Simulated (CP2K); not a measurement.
# Chloroacetonitrile: C 1s absorption

The C K edge of one free molecule of chloroacetonitrile (C₂H₂ClN), computed by linear-response time-dependent DFT in CP2K (PBE with 45 % exact exchange, aug-pc-1 basis) at a relaxed geometry; the core level is corrected by the GW2X method. Each line is drawn as a Gaussian of 0.5 eV full width. Dashed lines mark the ionisation thresholds.

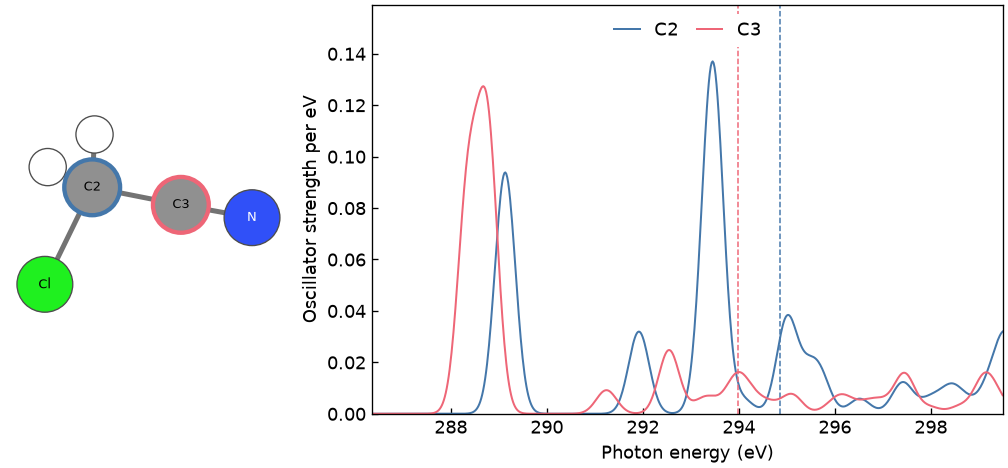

## Questions

1. Which C atom has its first maximum at the lowest photon energy?
2. How far apart are the first maxima of C3 and C2?

## Answers

1. C3 (bonded to C and N), at 288.7 eV.
2. 0.5 eV.

The level of C2 is the deepest: its ionisation energy, 294.9 eV, exceeds that of C3 by 0.9 eV. C 1s lines computed in this way lie anywhere from about right to 2.5 eV too high, depending on the molecule; vibrations are left out. Above the threshold the continuum is cut into single lines by the finite basis, so their positions mean little.

Run time: 16 s on 2 threads of Intel Xeon Platinum 8559C (Emerald Rapids), shared host (CP2K, core-level spectrum, PBEh(45%), all-electron, C2H2ClN, 6 atoms, basis aug-pc-1).
